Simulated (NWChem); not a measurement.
# Energy and gradient calculation, with input and output: SnH$_{5}$ (charge −1) (part 1 of 2)

- system: SnH$_{5}$, charge −1, SMILES [H][Sn-]([H])([H])([H])[H]
- method: PBE/SBKJC-VDZ, RKS, dispersion D2, core potentials sbkjc ecp (NWChem 7.3.0)

The geometry comes from this level: GFN2-xTB.

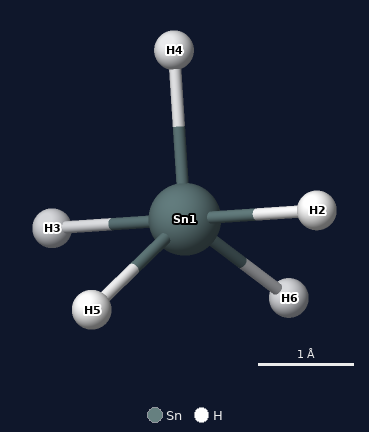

The input geometry (ball-and-stick view, seen at a tilt; atoms are numbered from 1 in the order of the input). Sticks mark near contacts.

Key numbers:

- outcome: converged
- total energy: −6.296760 hartree
- dispersion energy: −0.001019 hartree
- basis functions: 18
- largest force: 0.242 eV/Å
- HOMO: 1.20 eV
- LUMO: 5.80 eV
- hardware: 1 thread of AMD EPYC (Zen 3), 64 GiB of memory available, shared host
- wall time: 2.9 s
- peak memory: 0.1 GiB

Remarks:

Settings chosen away from the usual ones: level_shift set to 0.3; density_conv set to 1e-07; diis set to 4.

Input file:
```
START geom
TITLE "H5Sn"
memory stack 880 mb heap 220 mb global 1100 mb
charge -1
GEOMETRY noautoz
  Sn       0.000450      -0.001410       0.000420
  H       -0.020070      -0.006290       1.885790
  H        0.020250       0.010720      -1.888030
  H        1.782780       0.010780       0.018860
  H       -0.902470       1.535970      -0.003420
  H       -0.880950      -1.549760      -0.013620
END
BASIS spherical
  * library "sbkjc vdz ecp"
END
ECP
  Sn library "sbkjc ecp"
END
BASIS "cd basis" spherical
  * library "ahlrichs coulomb fitting"
END
DFT
  xc xpbe96 cpbe96
  mult 1
  disp vdw 2
  grid coarse
  convergence energy 1e-05 density 1e-07 lshift 0.3 diis 4
  maxiter 200
  mulliken
END
TASK dft gradient
```

Launch command:
```bash
nwchem geom.nw > geom.out
```

What the program printed:
```
Northwest Computational Chemistry Package (NWChem) 7.3.0
             --------------------------------------------------------

           Job information
           ---------------

    nwchem branch   = 7.3.0
    use scalapack   = T
    input           = geom.nw
    prefix          = geom.
    data base       = ./geom.db
    status          = startup
    nproc           =        1

           Memory information
           ------------------

    heap     =     28835840 doubles =      220.0 Mbytes
    stack    =    115343357 doubles =      880.0 Mbytes
    global   =    144179200 doubles =     1100.0 Mbytes (distinct from heap & stack)
    total    =    288358397 doubles =     2200.0 Mbytes
    verify   = yes
    hardfail = no

           Directory information
           ---------------------

  0 permanent = .
  0 scratch   = .

                                NWChem Input Module
                                -------------------

                                       H5Sn
                                       ----

 Scaling coordinates for geometry "geometry" by  1.889725989
 (inverse scale =  0.529177249)

 C1  symmetry detected

                             Geometry "geometry" -> ""
                             -------------------------

 Output coordinates in angstroms (scale by  1.889725989 to convert to a.u.)

  No.       Tag          Charge          X              Y              Z
 ---- ---------------- ---------- -------------- -------------- --------------
    1 Sn                  50.0000     0.00007641    -0.00004629    -0.00014234
    2 H                    1.0000     0.00005188    -1.88551709     0.00790617
    3 H                    1.0000    -0.00193201     1.88854509    -0.00121258
    4 H                    1.0000     1.75175129     0.00232910     0.32973392
    5 H                    1.0000    -1.16254602     0.00373105     1.35156448
    6 H                    1.0000    -0.59114587    -0.00677382    -1.68087485

      Atomic Mass
      -----------

      Sn               117.901800
      H                  1.007825

 Effective nuclear repulsion energy (a.u.)      74.4548442939

            Nuclear Dipole moment (a.u.)
            ----------------------------
        X                 Y               Z
 ---------------- ---------------- ----------------
     0.0000000000    -0.0000000000    -0.0000000000

            XYZ format geometry
            -------------------
     6
 geometry
 Sn                    0.00007641    -0.00004629    -0.00014234
 H                     0.00005188    -1.88551709     0.00790617
 H                    -0.00193201     1.88854509    -0.00121258
 H                     1.75175129     0.00232910     0.32973392
 H                    -1.16254602     0.00373105     1.35156448
 H                    -0.59114587    -0.00677382    -1.68087485

 ==============================================================================
                                internuclear distances
 ------------------------------------------------------------------------------
       center one      |      center two      | atomic units |  angstroms
 ------------------------------------------------------------------------------
    4 H                |   1 Sn               |     3.36837  |     1.78247
    5 H                |   1 Sn               |     3.36924  |     1.78292
    6 H                |   1 Sn               |     3.36692  |     1.78170
 ------------------------------------------------------------------------------
                         number of included internuclear distances:          3
 ==============================================================================

 ==============================================================================
                                 internuclear angles
 ------------------------------------------------------------------------------
        center 1       |       center 2       |       center 3       |  degrees
 ------------------------------------------------------------------------------
    4 H                |   1 Sn               |   5 H                |   120.03
    4 H                |   1 Sn               |   6 H                |   120.05
    5 H                |   1 Sn               |   6 H                |   119.92
 ------------------------------------------------------------------------------
                            number of included internuclear angles:          3
 ==============================================================================

 Summary of "ao basis" -> "" (spherical)
 ------------------------------------------------------------------------------
       Tag                 Description            Shells   Functions and Types
 ---------------- ------------------------------  ------  ---------------------
 *                       sbkjc vdz ecp                on all atoms

                 ECP       "ecp basis" -> "" (cartesian)
                -----
  [basis functions not shown]

 Summary of "cd basis" -> "" (spherical)
 ------------------------------------------------------------------------------
       Tag                 Description            Shells   Functions and Types
 ---------------- ------------------------------  ------  ---------------------
 *                  ahlrichs coulomb fitting          on all atoms

  pbe96 is a nonlocal functional; adding pw91lda local functional.

                                 NWChem DFT Module
                                 -----------------

                                       H5Sn

                      Basis "ao basis" -> "ao basis" (spherical)
                      -----
  [basis functions not shown]

 Summary of "ao basis" -> "ao basis" (spherical)
 ------------------------------------------------------------------------------
       Tag                 Description            Shells   Functions and Types
 ---------------- ------------------------------  ------  ---------------------
 Sn                      sbkjc vdz ecp               4        8   2s2p
 H                       sbkjc vdz ecp               2        2   2s

                      Basis "cd basis" -> "cd basis" (spherical)
                      -----
  [basis functions not shown]

 Summary of "cd basis" -> "cd basis" (spherical)
 ------------------------------------------------------------------------------
       Tag                 Description            Shells   Functions and Types
 ---------------- ------------------------------  ------  ---------------------
 Sn                 ahlrichs coulomb fitting        12       44   4s3p3d1f1g
 H                  ahlrichs coulomb fitting         6       14   3s2p1d

 Summary of "ao basis" -> "ao basis" (spherical)
 ------------------------------------------------------------------------------
       Tag                 Description            Shells   Functions and Types
 ---------------- ------------------------------  ------  ---------------------
 Sn                      sbkjc vdz ecp               4        8   2s2p
 H                       sbkjc vdz ecp               2        2   2s

  Caching 1-el integrals

            General Information
            -------------------
          SCF calculation type: DFT
          Wavefunction type:  closed shell.
          No. of atoms     :     6
          No. of electrons :    10
           Alpha electrons :     5
            Beta electrons :     5
          Charge           :    -1
          Spin multiplicity:     1
          Use of symmetry is: off; symmetry adaption is: off
          Maximum number of iterations: 200
          AO basis - number of functions:    18
                     number of shells:    14
          A Charge density fitting basis will be used.
          CD basis - number of functions:   114
                     number of shells:    42
          Convergence on energy requested:  1.00D-05
          Convergence on density requested:  1.00D-07
          Convergence on gradient requested:  5.00D-04

              XC Information
              --------------
          PerdewBurkeErnzerhof Exchange Functional  1.000
            Perdew 1991 LDA Correlation Functional  1.000 local
           PerdewBurkeErnz. Correlation Functional  1.000 non-local

             Grid Information
             ----------------
          Grid used for XC integration:  coarse
          Radial quadrature: Mura-Knowles
          Angular quadrature: Lebedev.
          Tag              B.-S. Rad. Rad. Pts. Rad. Cut. Ang. Pts.
          ---              ---------- --------- --------- ---------
          Sn                  1.45      104           7.0       302
          H                   0.35       35           9.0       302
          Grid pruning is: on
          Number of quadrature shells:   279
          Spatial weights used:  Erf1

          Convergence Information
          -----------------------
          Convergence aids based upon iterative change in
          total energy or number of iterations.
          Levelshifting, if invoked, occurs when the
          HOMO/LUMO gap drops below (HL_TOL):  1.00D-02
          DIIS, if invoked, will attempt to extrapolate
          using up to (NFOCK):  4 stored Fock matrices.

                    Damping( 0%)  Levelshifting(0.3)       DIIS
                  --------------- ------------------- ---------------
          dE  on:    start            ASAP                start
          dE off:    2 iters        200 iters           200 iters

      Screening Tolerance Information
      -------------------------------
          Density screening/tol_rho:  1.00D-10
          AO Gaussian exp screening on grid/accAOfunc:  12
          CD Gaussian exp screening on grid/accCDfunc:  20
          XC Gaussian exp screening on grid/accXCfunc:  20
          Schwarz screening/accCoul:  1.00D-08

      Dispersion Parameters
      ---------------------

          s6 scale factor :        0.750000000000
              vdW contrib :       -0.001019004668

      Superposition of Atomic Density Guess
      -------------------------------------

 Sum of atomic energies:          -6.15943438

 Renormalizing density from       9.00 to     10

      Non-variational initial energy
      ------------------------------

 Total energy =      -5.648836
 1-e energy   =     -24.862928
 2-e energy   =      11.530267
 HOMO         =       0.026241
 LUMO         =       0.310645

   Time after variat. SCF:      0.2

      3 Center 2 Electron Integral Information
      ----------------------------------------
          Maximum number of 3-center 2e- integrals is:           36936.
            This is reduced with Schwarz screening to:           23142.
            Incore requires a per proc buffer size of:           23143.
          Minimum dble words available (all nodes) is:       144169572
                   This is reduced (for later use) to:       144024751
                      proc 0 Suggested buffer size is:           23143
                         Max Suggested buffer size is:           23143
                              no. integral batches is:            1000

           0.023 MW buffer allocated for incore 3-center
          2e- integral storage on stack.

     ---------------------------------------------
      Total Density - Mulliken Population Analysis
     ---------------------------------------------

    Atom       Charge   Shell Charges
 -----------   ------   -------------------------------------------------------
    1 Sn   4     3.52   1.25  1.59  0.04  0.64
    2 H    1     1.40   0.39  1.01
    3 H    1     1.40   0.39  1.01
    4 H    1     1.23   0.37  0.86
    5 H    1     1.23   0.37  0.86
    6 H    1     1.23   0.37  0.86
   Time prior to 1st pass:      0.3

 Grid_pts file          = ./geom.gridpts.0
 Record size in doubles =  12289        No. of grid_pts per rec  =   3070
 Max. records in memory =     32        Max. recs in file   = *********

           Memory utilization after 1st SCF pass:
           Heap Space remaining (MW):        0.00                 355
          Stack Space remaining (MW):      115.32           115318884
```
